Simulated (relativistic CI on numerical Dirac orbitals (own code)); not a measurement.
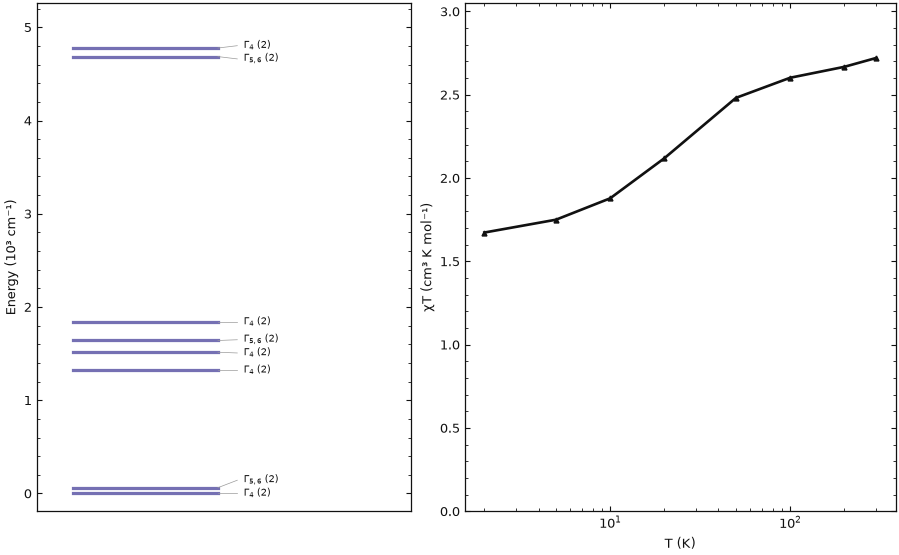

Co²⁺ (3d⁷) in a field of D3d symmetry with 10Dq = 16,700, Dσ = 550, Dτ = −260 cm⁻¹. Labels give the double-group representation and, in brackets, the degeneracy; the lowest 8 of 60 levels are drawn. The calculation used relativistic CI on Dirac orbitals, KLI exchange-only orbitals, Breit term, model QED, valence Slater integrals scaled by 0.85 (radial Dirac CI code). One open-shell configuration in a parametric field without covalency; powder susceptibility by Van Vleck's formula.

### What are the ground level, its g values and the first gap?

The free ion's lowest level is ⁴F₉/₂. The ground level is Γ₄, a Kramers doublet, with total spin S = 1.50 (from expectation values); its principal g values, for an effective spin of 1/2, are 2.13, 4.86 and 4.86. The next level lies at 62 cm⁻¹ (Γ₅,₆). The field lowers the ground state by 11,300 cm⁻¹ against the free ion. χT is 1.67 cm³ K mol⁻¹ at 2 K, 2.48 at 50 K and 2.72 at 300 K, an effective moment of 4.67 μB at room temperature.

Caveat: the configuration is the one typed, which at low charge need not be the free ion's ground configuration.
